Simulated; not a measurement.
CH₇BO₂: several calculations on one system

### Relaxation

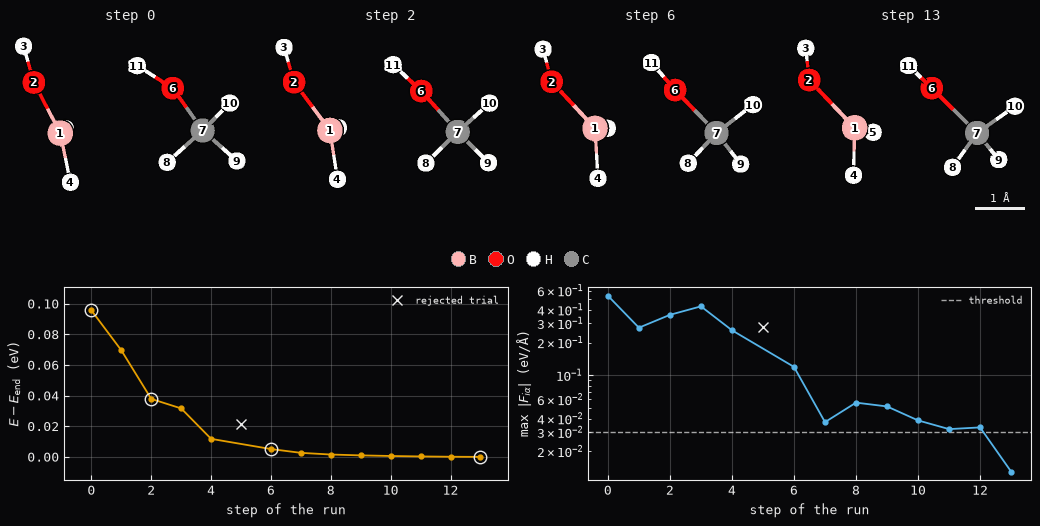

Frames of a relaxation of CH7BO2, marked on the history of the run. Style: ball-and-stick. Shown from a free direction.

The run was meant to prepare an end point of a later path (reaction) calculation, from a guessed geometry; whether the relaxed structure still is that end point isn't judged here.

Computed with RKS revPBE-D4/6-31G*.

Input
```yaml
crystal:
  periodic: [false, false, false]
  atoms:
    - { symbol: B, position_ang: [0.053093, -0.368153, 0.206311] }
    - { symbol: O, position_ang: [-0.683529, -0.884773, 1.276656] }
    - { symbol: H, position_ang: [-1.616276, -1.014904, 1.008472] }
    - { symbol: H, position_ang: [1.238675, -0.260891, 0.393551] }
    - { symbol: H, position_ang: [-0.472681, -0.190372, -0.869088] }
    - { symbol: O, position_ang: [-0.353222, 1.976512, 1.267118] }
    - { symbol: C, position_ang: [0.865451, 2.482329, 1.839928] }
    - { symbol: H, position_ang: [1.602729, 1.67818, 2.037018] }
    - { symbol: H, position_ang: [1.29573, 3.178258, 1.100043] }
    - { symbol: H, position_ang: [0.676025, 3.038591, 2.780742] }
    - { symbol: H, position_ang: [-0.666095, 1.248722, 1.867049] }
basis:
  gaussian: { orbitals: "6-31G*" }
hamiltonian:
  xc: revpbe
  dispersion: d4
relax:
  f_tol: 0.03
  max_steps: 50
```

Launched with:
```bash
dft run input.yaml --threads 1 --pin off --max-ram 2048MiB --backend cpu --events-out ev --progress --plain --runs-dir out
```

Describe the path.

The largest move after the best rigid fit is that of H5, 0.63 Å. By element the largest moves are H 0.63 Å, O 0.49 Å, B 0.37 Å, C 0.18 Å. Some distances before and after: B1–O6 2.605 → 1.947 Å, B1–O2 1.398 → 1.411 Å, O6–H11 0.994 → 0.982 Å, B1–H4 1.205 → 1.216 Å. Among the angles between lasting bonds that change: H4–B1–H5 123.5° → 119.9°, C7–O6–H11 106.5° → 108.7°. The energy falls by 0.096 eV in 12 accepted moves (13 points after the start). The largest force component goes from 0.54 to 0.013 eV/Å. The line search rejected the trial step at point 5 of the run, counted from 0. From step 0 to 2: H5 moves most (0.29 Å), energy −0.058 eV. From step 2 to 6: H9 moves most (0.21 Å), energy −0.033 eV. From step 6 to 13: H11 moves most (0.22 Å), energy −0.005 eV.

```
step  E − E(0), eV  largest force component, eV/Å      note
   0        0.0000                         0.5392          
   1       -0.0261                         0.2741          
   2       -0.0578                         0.3599          
   3       -0.0640                         0.4308          
   4       -0.0839                         0.2597          
   5       -0.0744                         0.2783  rejected
   6       -0.0906                         0.1196          
   7       -0.0930                         0.0371          
   8       -0.0941                         0.0561          
   9       -0.0947                         0.0518          
  10       -0.0951                         0.0385          
  11       -0.0954                         0.0320          
  12       -0.0956                         0.0332          
  13       -0.0957                         0.0130
```

Limits of the set-up: the start holds two separate molecules, 2.2 Å apart at their closest, whose relative position is a soft coordinate.

### Relaxation

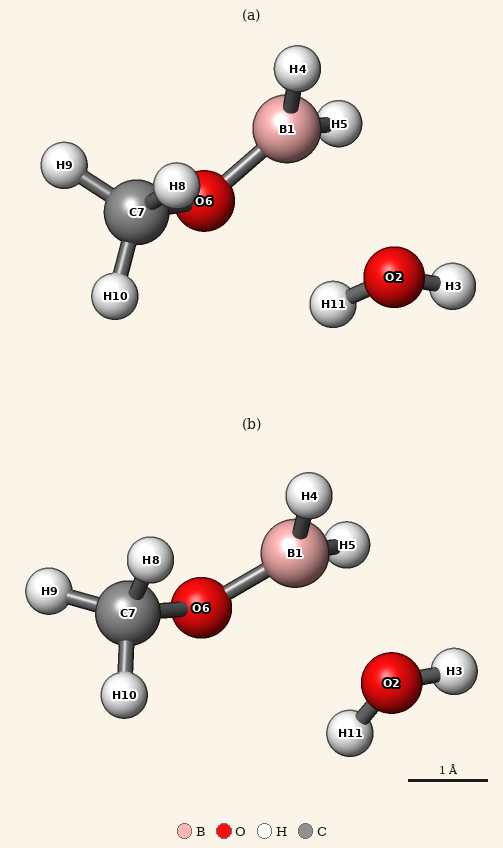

The structure of CH$_{7}$BO$_{2}$ before (top) and after (bottom) a relaxation, at one scale.

The picture is a ball-and-stick view, seen at a tilt.

The run was meant to prepare an end point of a later path (reaction) calculation, from a guessed geometry; whether the relaxed structure still is that end point isn't judged here.

All numbers below come from RKS revPBE-D4/6-31G* in the program. Settings: no spin polarisation; force threshold 0.03 eV/Å; at most 50 steps.

Question: Describe what moved and what it gained.

Answer: The atom that moves furthest after the best rigid fit is H8 (0.56 Å). By element the largest moves are H 0.56 Å, B 0.29 Å, O 0.24 Å, C 0.15 Å. Some distances before and after: B1–O2 2.607 → 2.187 Å, O2–H11 0.993 → 0.981 Å, O6–C7 1.443 → 1.431 Å, B1–O6 1.392 → 1.382 Å. Among other motions, groups turn about O6–C7 by about 30°. The energy falls by 0.075 eV in 16 accepted moves (17 points after the start). Largest force component: 0.59 eV/Å at the start, 0.025 eV/Å at the end. The line search rejected the trial step at point 13 of the run, counted from 0. The run took 43 s on 1 thread of Arm Neoverse V1, with other jobs on the host, peak memory 0.13 GiB.

Limits of the set-up: the start holds two separate molecules, 2.2 Å apart at their closest, whose relative position is a soft coordinate.

### Path

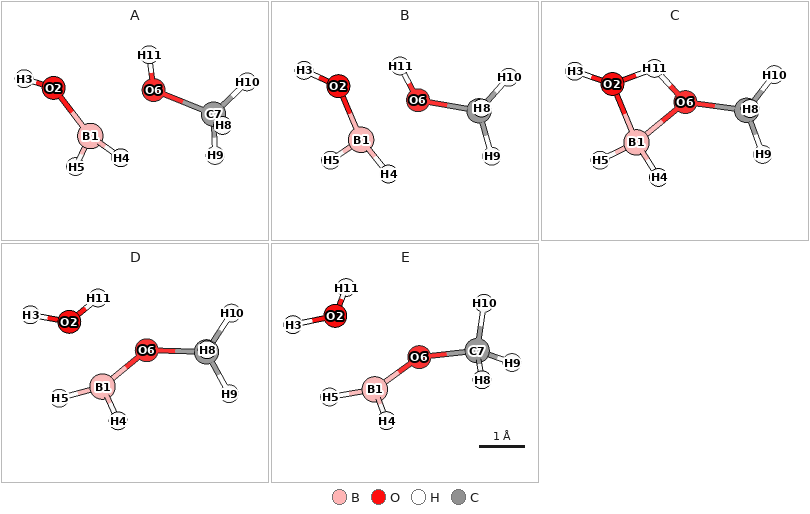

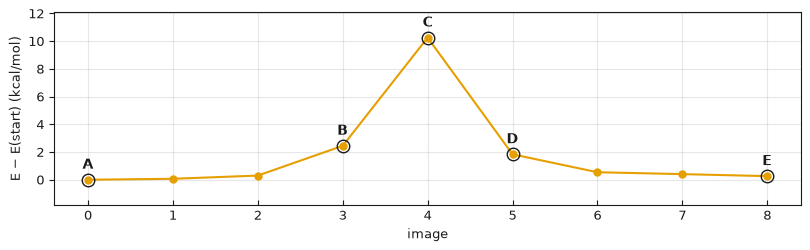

A nudged-elastic-band calculation for CH7BO2. Images are numbered from 0 (start) to 8 (end). Frames A to E are images 0, 3, 4, 5, 8. The picture is a ball-and-stick view, seen at a tilt.

The calculation used RKS revPBE-D4/6-31G*. Settings: 7 movable images; climbing image; force threshold 0.05 eV/Å; iteration limit 60; starting path through a guess of the saddle point.

Describe the mechanism and the energy profile.

The highest point, image 4, lies 10.3 kcal/mol above the start and 10.0 kcal/mol above the end; the end is at +0.3 kcal/mol relative to the start. Breaking: B1–O2 (1.41 → 1.60 at the top → 2.19 Å), O6–H11 (0.98 → 1.26 at the top → 2.49 Å). Forming: B1–O6 (1.95 → 1.58 at the top → 1.38 Å), O2–H11 (2.36 → 1.24 at the top → 0.98 Å). The band is converged. At the top, the vibrational analysis gives one imaginary mode (1043i cm⁻¹), as a transition state must have.
